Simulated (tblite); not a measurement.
# Geometry relaxation, with input and output: C2H7NSi2 (part 1 of 2)

C2H7NSi2, SMILES NC1=C[SiH2][SiH2]1, computed with GFN2-xTB, R-SCC (tblite 0.8.0).

The geometry: force field.

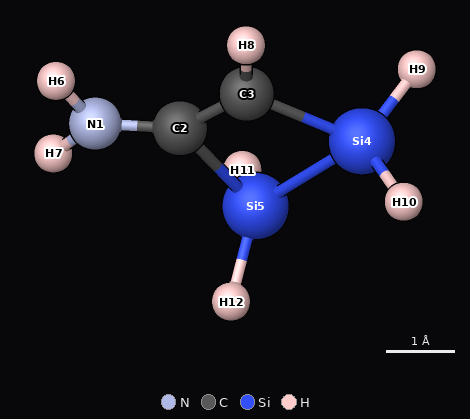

*The structure as given in the input (ball-and-stick view, seen at a tilt; atoms are numbered from 1 in the order of the input).*

### Input file (xtb_job.py)
```python
import json
import numpy as np
from ase import Atom, Atoms
from tblite.ase import TBLite
from ase.units import kJ, mol as mol_
from ase.units import Debye
from ase.optimize import BFGS

system = Atoms([
    Atom("N", (-1.910600, 0.367800, 0.623700)),
    Atom("C", (-0.692800, 0.212600, 0.370500)),
    Atom("C", (0.452800, 0.444700, 1.006400)),
    Atom("Si", (1.918900, -0.176300, -0.130600)),
    Atom("Si", (0.044000, -0.639800, -1.344500)),
    Atom("H", (-2.297500, 0.855600, 1.470000)),
    Atom("H", (-2.683400, 0.163900, -0.023100)),
    Atom("H", (0.672000, 0.913000, 1.995900)),
    Atom("H", (2.738400, 0.929700, -0.551100)),
    Atom("H", (2.587800, -1.334100, 0.488800)),
    Atom("H", (-0.315700, 0.235000, -2.468200)),
    Atom("H", (-0.436800, -2.027300, -1.403700)),
])
start = system.get_positions()

system.calc = TBLite(method="GFN2-xTB", verbosity=0)
opt = BFGS(system, trajectory="opt.traj", logfile="-")
done = opt.run(fmax=0.05, steps=400)
print("converged:", done, "after", opt.nsteps, "steps")
print(f"Potential energy: {system.get_potential_energy() / (kJ / mol_):.6f} kJ/mol")
print(f"Dipole: {np.linalg.norm(system.get_dipole_moment()) / Debye:.4f} D")
for a, q in zip(system, system.get_charges()):
    print(f"{a.symbol}{a.index + 1} {q:+.4f}")
print("Final positions (angstrom):")
for a in system:
    print(f"{a.symbol:<2} {a.x:12.6f} {a.y:12.6f} {a.z:12.6f}")
print(f"largest displacement {np.linalg.norm(system.positions - start, axis=1).max():.4f} angstrom")
json.dump(dict(energy=system.get_potential_energy(), forces=system.get_forces().tolist(), dipole=system.get_dipole_moment().tolist(), charges=system.get_charges().tolist(),
               symbols=system.get_chemical_symbols(), start=start.tolist(), final=system.positions.tolist(), success=bool(done)), open("results.json", "w"))
```

Machine: 1 thread of Arm Neoverse V2, 24 GiB of memory available, shared host.

Launched with:
```bash
python xtb_job.py
```

### Log
```
Step     Time          Energy          fmax
BFGS:    0 19:38:30     -384.214720        7.489283
BFGS:    1 19:38:30     -384.630692        4.188984
BFGS:    2 19:38:30     -384.810551        1.221483
BFGS:    3 19:38:30     -384.850428        0.629713
BFGS:    4 19:38:30     -384.876516        0.534444
BFGS:    5 19:38:30     -384.923951        0.551485
BFGS:    6 19:38:31     -384.941259        0.592801
BFGS:    7 19:38:31     -384.984384        0.463831
BFGS:    8 19:38:31     -385.001431        0.309350
BFGS:    9 19:38:31     -385.008793        0.253991
BFGS:   10 19:38:31     -385.013055        0.240944
BFGS:   11 19:38:31     -385.017195        0.221745
BFGS:   12 19:38:31     -385.020198        0.151487
BFGS:   13 19:38:31     -385.022001        0.102350
BFGS:   14 19:38:31     -385.023075        0.096833
BFGS:   15 19:38:31     -385.024488        0.127054
BFGS:   16 19:38:31     -385.026470        0.144383
BFGS:   17 19:38:31     -385.028113        0.094154
BFGS:   18 19:38:31     -385.029092        0.087063
BFGS:   19 19:38:31     -385.029980        0.109418
BFGS:   20 19:38:31     -385.031031        0.121081
BFGS:   21 19:38:31     -385.032499        0.115501
BFGS:   22 19:38:31     -385.033668        0.094146
BFGS:   23 19:38:31     -385.034205        0.041014
converged: True after 23 steps
Potential energy: -37150.153463 kJ/mol
Dipole: 1.4378 D
N1 -0.2668
C2 -0.0563
C3 -0.2020
Si4 +0.3527
Si5 +0.3445
H6 +0.1492
H7 +0.1463
H8 -0.0116
H9 -0.1151
H10 -0.1152
H11 -0.1157
H12 -0.1101
Final positions (angstrom):
N     -1.940202     0.287667     0.699770
C     -0.645852     0.139240     0.284383
C      0.467226     0.446584     0.993476
Si     1.900785    -0.145383    -0.059818
Si     0.010359    -0.645842    -1.328772
H     -2.124674     0.893201     1.486969
H     -2.658982     0.264275    -0.003035
H      0.447925     0.909320     1.971795
H      2.860326     0.888119    -0.480914
H      2.717398    -1.226807     0.512221
H     -0.419957     0.128857    -2.506928
H     -0.537253    -1.994433    -1.535047
largest displacement 0.2254 angstrom
```

### Trajectory as extended XYZ (Å, eV, eV/Å), 24 frames, from step=0 to step=23
```
12
Properties=species:S:1:pos:R:3:forces:R:3 step=0 energy=-384.21472
N    -1.9106    0.3678    0.6237   -7.0724   1.3715   2.0467
C    -0.6928    0.2126    0.3705    5.3178  -1.8075  -3.3943
C     0.4528    0.4447    1.0064    2.6768   0.2933   0.7768
Si    1.9189   -0.1763   -0.1306   -1.6064   0.1198   1.3130
Si    0.0440   -0.6398   -1.3445   -0.6556   0.5417   1.1247
H    -2.2975    0.8556    1.4700    0.7383  -0.4682  -0.6913
H    -2.6834    0.1639   -0.0231    0.8701   0.0241   0.2334
H     0.6720    0.9130    1.9959   -0.8147  -0.3110  -0.6807
H     2.7384    0.9297   -0.5511    0.5887   0.1736  -0.1306
H     2.5878   -1.3341    0.4888    0.2765   0.2146  -0.1743
H    -0.3157    0.2350   -2.4682   -0.1750  -0.2888  -0.1162
H    -0.4368   -2.0273   -1.4037   -0.1441   0.1369  -0.3071
12
Properties=species:S:1:pos:R:3:forces:R:3 step=1 energy=-384.63069
N    -2.0116    0.3874    0.6529    4.0717  -0.7638  -0.6206
C    -0.6168    0.1868    0.3220   -2.8331  -0.1014  -0.3705
C     0.4910    0.4489    1.0175    1.2143   0.0278   0.1151
Si    1.8960   -0.1746   -0.1118   -0.0649   0.1452   0.6522
Si    0.0346   -0.6321   -1.3284   -0.6748   0.2102   0.3952
H    -2.2870    0.8489    1.4601   -0.3183   0.8040   1.3493
H    -2.6710    0.1642   -0.0198   -1.0321  -0.3182  -1.1189
H     0.6604    0.9086    1.9862   -0.6153  -0.0266  -0.0671
H     2.7468    0.9322   -0.5530    0.2703  -0.1320   0.0479
H     2.5918   -1.3310    0.4863    0.1908   0.2544  -0.1192
H    -0.3182    0.2309   -2.4699   -0.1152  -0.2998  -0.0139
H    -0.4389   -2.0253   -1.4081   -0.0935   0.2000  -0.2495
12
Properties=species:S:1:pos:R:3:forces:R:3 step=2 energy=-384.81055
N    -1.9779    0.3811    0.6491    1.1462  -0.2668  -0.3272
C    -0.6398    0.1833    0.3136   -0.1721   0.1275   0.3723
C     0.5074    0.4496    1.0197   -0.4156  -0.3174  -0.7924
Si    1.8932   -0.1729   -0.1032   -0.0284   0.1727   0.4839
Si    0.0266   -0.6291   -1.3228   -0.4854   0.1735   0.3329
H    -2.2894    0.8568    1.4735    0.2041   0.1114   0.1772
H    -2.6808    0.1609   -0.0313    0.0890   0.0230  -0.0275
H     0.6528    0.9079    1.9846   -0.5361   0.0571   0.1056
H     2.7504    0.9310   -0.5526    0.2396  -0.1816   0.0489
H     2.5941   -1.3281    0.4848    0.2177   0.2041  -0.1106
H    -0.3196    0.2273   -2.4702   -0.1380  -0.2845  -0.0191
H    -0.4400   -2.0231   -1.4111   -0.1210   0.1809  -0.2441
12
Properties=species:S:1:pos:R:3:forces:R:3 step=3 energy=-384.85043
N    -1.9574    0.3764    0.6437   -0.2444   0.1108   0.1835
C    -0.6430    0.1847    0.3184    0.1362  -0.1353  -0.2075
C     0.5022    0.4442    1.0064   -0.0232   0.1178   0.1836
Si    1.8920   -0.1697   -0.0937    0.0214   0.1073   0.2212
Si    0.0174   -0.6257   -1.3162   -0.2995   0.1237   0.2457
H    -2.2858    0.8592    1.4774    0.4283  -0.1700  -0.2835
H    -2.6797    0.1611   -0.0326    0.3989   0.0763   0.1849
H     0.6426    0.9087    1.9861   -0.5574  -0.1186  -0.2679
H     2.7551    0.9278   -0.5518    0.2154  -0.1845   0.0642
H     2.5982   -1.3242    0.4827    0.2253   0.1707  -0.0785
H    -0.3222    0.2220   -2.4705   -0.1568  -0.2572  -0.0200
H    -0.4423   -2.0197   -1.4157   -0.1441   0.1590  -0.2259
12
Properties=species:S:1:pos:R:3:forces:R:3 step=4 energy=-384.87652
N    -1.9503    0.3758    0.6443   -0.4904   0.0991   0.1417
C    -0.6441    0.1826    0.3157    0.3445  -0.0847  -0.1033
C     0.5019    0.4441    1.0044   -0.1645   0.1169   0.1862
Si    1.8914   -0.1665   -0.0854    0.0406   0.0634   0.0420
Si    0.0079   -0.6220   -1.3089   -0.1045   0.0484   0.1059
H    -2.2776    0.8582    1.4757    0.4025  -0.1239  -0.1961
H    -2.6738    0.1620   -0.0314    0.3789   0.0736   0.1863
H     0.6287    0.9070    1.9821   -0.5065  -0.0647  -0.1579
H     2.7608    0.9234   -0.5504    0.1985  -0.1733   0.0717
H     2.6037   -1.3196    0.4805    0.2286   0.1374  -0.0491
H    -0.3259    0.2153   -2.4711   -0.1683  -0.2269  -0.0220
H    -0.4456   -2.0155   -1.4215   -0.1595   0.1346  -0.2055
12
Properties=species:S:1:pos:R:3:forces:R:3 step=5 energy=-384.92395
N    -1.9386    0.3740    0.6459   -0.3315   0.0255   0.1151
C    -0.6402    0.1767    0.3097    0.0941   0.0641   0.1309
C     0.4950    0.4457    1.0021   -0.1123   0.0825   0.1728
Si    1.8913   -0.1576   -0.0657    0.0478  -0.0475  -0.2988
Si   -0.0154   -0.6128   -1.2904    0.3895  -0.1880  -0.3422
H    -2.2492    0.8559    1.4723    0.2374   0.0522   0.1077
H    -2.6530    0.1653   -0.0262    0.0269   0.0042  -0.0459
H     0.5817    0.9028    1.9715   -0.3524   0.1253   0.2352
H     2.7801    0.9084   -0.5449    0.1623  -0.1061   0.0801
H     2.6235   -1.3049    0.4740    0.2141   0.0624   0.0242
H    -0.3397    0.1933   -2.4730   -0.1874  -0.1296  -0.0363
H    -0.4583   -2.0020   -1.4411   -0.1887   0.0549  -0.1430
12
Properties=species:S:1:pos:R:3:forces:R:3 step=6 energy=-384.94126
N    -1.9371    0.3736    0.6482   -0.1633  -0.0495   0.0323
C    -0.6396    0.1759    0.3098    0.0169   0.0468   0.0777
C     0.4915    0.4474    1.0037   -0.0271   0.0457   0.1164
Si    1.8920   -0.1552   -0.0631   -0.0021  -0.0646  -0.2748
Si   -0.0178   -0.6125   -1.2893    0.4510  -0.1883  -0.3355
H    -2.2358    0.8560    1.4729    0.1309   0.1405   0.2491
H    -2.6460    0.1665   -0.0256   -0.1003  -0.0041  -0.1002
H     0.5599    0.9033    1.9716   -0.2786   0.1671   0.3248
H     2.7894    0.9015   -0.5418    0.1589  -0.0653   0.0676
H     2.6336   -1.2988    0.4720    0.1915   0.0513   0.0337
H    -0.3474    0.1836   -2.4742   -0.1864  -0.0836  -0.0652
H    -0.4656   -1.9964   -1.4501   -0.1913   0.0039  -0.1259
12
Properties=species:S:1:pos:R:3:forces:R:3 step=7 energy=-384.98438
N    -1.9346    0.3700    0.6549    0.2352  -0.1374   0.0093
C    -0.6382    0.1734    0.3097   -0.0805  -0.0505  -0.1432
C     0.4829    0.4529    1.0103    0.0984   0.0095   0.0743
Si    1.8928   -0.1497   -0.0606   -0.0366  -0.0736  -0.0696
Si   -0.0134   -0.6157   -1.2932    0.4110  -0.1163  -0.1808
H    -2.1949    0.8609    1.4825   -0.0840   0.2126   0.3243
H    -2.6294    0.1698   -0.0267   -0.3826   0.0137  -0.1645
H     0.4900    0.9095    1.9810   -0.0488   0.1516   0.3008
H     2.8207    0.8804   -0.5313    0.1227   0.0328   0.0265
H     2.6677   -1.2795    0.4672    0.0920   0.0430   0.0358
H    -0.3746    0.1537   -2.4801   -0.1574   0.0385  -0.1376
H    -0.4919   -1.9810   -1.4796   -0.1694  -0.1239  -0.0753
12
Properties=species:S:1:pos:R:3:forces:R:3 step=8 energy=-385.00143
N    -1.9331    0.3669    0.6600    0.2211  -0.1718  -0.0848
C    -0.6368    0.1712    0.3071   -0.0542  -0.0610  -0.1507
C     0.4797    0.4563    1.0159    0.0581  -0.0099   0.0314
Si    1.8928   -0.1485   -0.0614    0.0148  -0.0193   0.1024
Si   -0.0027   -0.6199   -1.2993    0.2330  -0.0690  -0.0975
H    -2.1751    0.8662    1.4915   -0.1220   0.1436   0.1749
H    -2.6274    0.1719   -0.0295   -0.2955   0.0899   0.0168
H     0.4541    0.9153    1.9910    0.0680   0.0724   0.1402
H     2.8386    0.8704   -0.5254    0.0782   0.0538   0.0103
H     2.6866   -1.2691    0.4656    0.0351   0.0377   0.0291
H    -0.3912    0.1396   -2.4856   -0.1131   0.0649  -0.1271
H    -0.5084   -1.9755   -1.4957   -0.1237  -0.1313  -0.0450
12
Properties=species:S:1:pos:R:3:forces:R:3 step=9 energy=-385.00879
N    -1.9322    0.3632    0.6611    0.1259  -0.0904   0.0118
C    -0.6358    0.1696    0.3039    0.0133  -0.0451  -0.0951
C     0.4789    0.4578    1.0197   -0.0152  -0.0350  -0.0370
Si    1.8936   -0.1487   -0.0613    0.0482   0.0448   0.1854
Si    0.0073   -0.6237   -1.3051    0.0671  -0.0401  -0.0593
H    -2.1698    0.8703    1.4971   -0.0646   0.0081  -0.0607
H    -2.6318    0.1747   -0.0295   -0.1929   0.1221   0.1113
H     0.4428    0.9189    1.9976    0.0995   0.0120   0.0176
H     2.8464    0.8679   -0.5230    0.0464   0.0417   0.0100
H     2.6942   -1.2649    0.4658    0.0222   0.0251   0.0286
H    -0.3995    0.1359   -2.4900   -0.0717   0.0402  -0.0806
H    -0.5168   -1.9762   -1.5023   -0.0782  -0.0835  -0.0320
12
Properties=species:S:1:pos:R:3:forces:R:3 step=10 energy=-385.01306
N    -1.9308    0.3602    0.6622   -0.0172  -0.0747  -0.0251
C    -0.6348    0.1683    0.3008    0.0266  -0.0283  -0.0462
C     0.4785    0.4577    1.0208   -0.0316  -0.0279  -0.0367
Si    1.8950   -0.1484   -0.0586    0.0576   0.0791   0.1757
Si    0.0140   -0.6266   -1.3098   -0.0276  -0.0234  -0.0404
H    -2.1705    0.8720    1.4978   -0.0086  -0.0410  -0.1373
H    -2.6386    0.1782   -0.0273   -0.0558   0.1373   0.1900
H     0.4430    0.9208    2.0010    0.0867  -0.0321  -0.0717
H     2.8493    0.8686   -0.5221    0.0271   0.0237   0.0178
H     2.6966   -1.2635    0.4669    0.0290   0.0119   0.0346
H    -0.4036    0.1365   -2.4933   -0.0417   0.0047  -0.0332
H    -0.5212   -1.9790   -1.5045   -0.0444  -0.0293  -0.0276
12
Properties=species:S:1:pos:R:3:forces:R:3 step=11 energy=-385.01720
N    -1.9291    0.3553    0.6619   -0.1089  -0.0126   0.0593
C    -0.6337    0.1663    0.2967    0.0435  -0.0123   0.0017
C     0.4778    0.4570    1.0212   -0.0570  -0.0161  -0.0328
Si    1.8975   -0.1463   -0.0521    0.0488   0.0827   0.0969
Si    0.0198   -0.6297   -1.3148   -0.0742  -0.0075  -0.0171
H    -2.1715    0.8731    1.4963    0.0623  -0.0863  -0.1945
H    -2.6464    0.1845   -0.0212    0.0019   0.1104   0.1460
H     0.4450    0.9218    2.0027    0.0582  -0.0616  -0.1298
H     2.8528    0.8698   -0.5209    0.0094   0.0090   0.0300
H     2.6995   -1.2619    0.4687    0.0382  -0.0013   0.0461
H    -0.4084    0.1372   -2.4972   -0.0118  -0.0322   0.0168
H    -0.5262   -1.9823   -1.5071   -0.0105   0.0278  -0.0227
12
Properties=species:S:1:pos:R:3:forces:R:3 step=12 energy=-385.02020
N    -1.9276    0.3507    0.6629   -0.1471  -0.0309   0.0191
C    -0.6328    0.1643    0.2931    0.0087  -0.0040   0.0240
C     0.4762    0.4562    1.0206   -0.0381  -0.0035  -0.0211
Si    1.9001   -0.1430   -0.0447    0.0306   0.0468  -0.0021
Si    0.0225   -0.6320   -1.3184   -0.0632   0.0030   0.0050
H    -2.1702    0.8730    1.4924    0.0863  -0.0443  -0.1090
H    -2.6528    0.1914   -0.0145    0.0368   0.0799   0.0900
H     0.4456    0.9216    2.0018    0.0326  -0.0625  -0.1290
H     2.8567    0.8703   -0.5191   -0.0006   0.0086   0.0394
H     2.7035   -1.2600    0.4707    0.0360  -0.0022   0.0547
H    -0.4131    0.1362   -2.5002    0.0070  -0.0488   0.0453
H    -0.5311   -1.9839   -1.5106    0.0110   0.0580  -0.0164
```

Time and hardware: the tblite run behind this (12 atoms in its input) took 0.64 s of wall time on one thread of Arm Neoverse V2. The machine was shared with other jobs.
